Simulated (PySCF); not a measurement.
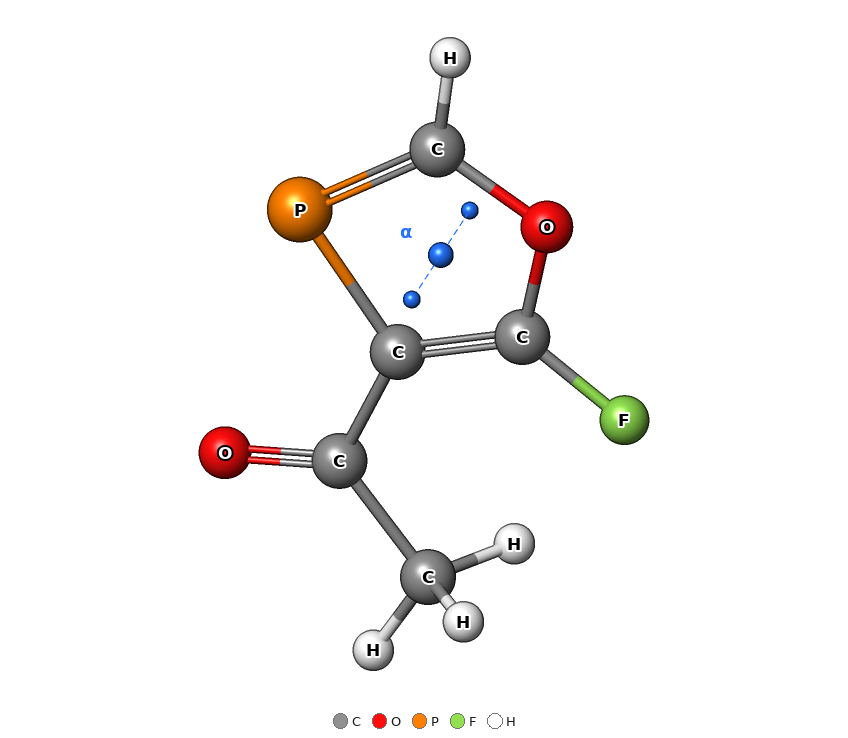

The small points mark where nucleus-independent chemical shifts (NICS) were computed: at the centre of each lettered ring and 1 Å above and below it. The geometry was computed by an optimisation with GFN2-xTB. No frequency run is at hand to confirm it as a minimum. Properties computed with GIAO PBE0/pcSseg-1 NMR shielding, non-relativistic, gas phase (PySCF 2.14.0).

Give NICS(0), NICS(1) and the out-of-plane component NICS(1)zz for each ring (means of the two sides).

```tsv
ring	members	NICS(0)	NICS(1)	NICS(1)zz
α	C3OP	−10.9	−9.4	−19.5
```

Values in ppm.

What do the values say about the ring currents?

Ring α: diatropic, as in an aromatic ring. NICS is one index among several.

The geometry is semi-empirical. Around P such bond lengths and angles can be off by a tenth of an ångström or more and by several degrees, and values that hang on the shape move with them.

Timing: the PBE0/pcSseg-1 NMR shielding run behind this (13 atoms in its input) took 66 s of wall time on one thread (processor not recorded).
